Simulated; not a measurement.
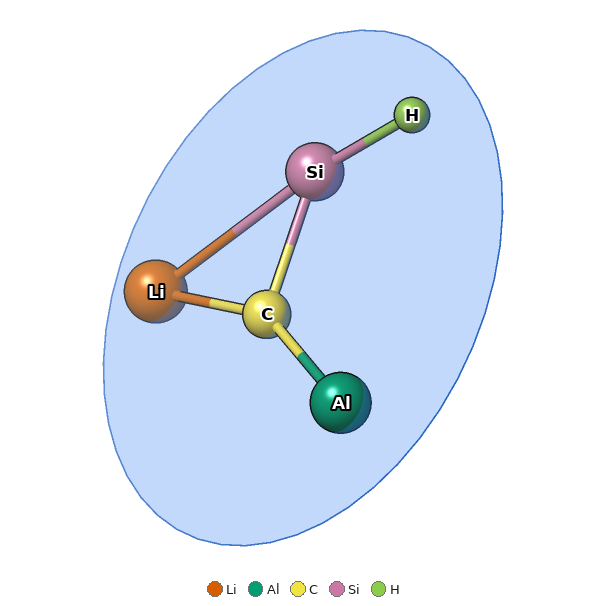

All proper rotation axes (lines) and mirror planes (discs) of the structure are drawn in. Depth is shown by fading: the farther an atom, the more it takes the colour of the background. Charge 0, doublet. The computed structure is the end point of a PBE0-D4/def2-TZVP optimisation. No frequency run is at hand to confirm it as a minimum.

Question: Name the symmetry elements and the point group.

Answer: It has 1 mirror plane. Point group Cs. The group has 2 operations. The geometry is achiral, and symmetry allows a dipole moment.

Timing: the PBE0-D4/def2-TZVP run behind this (5 atoms in its input) needed 31 s (wall time) on 2 threads of Arm Neoverse V1. The host was shared, and the program was a development build.
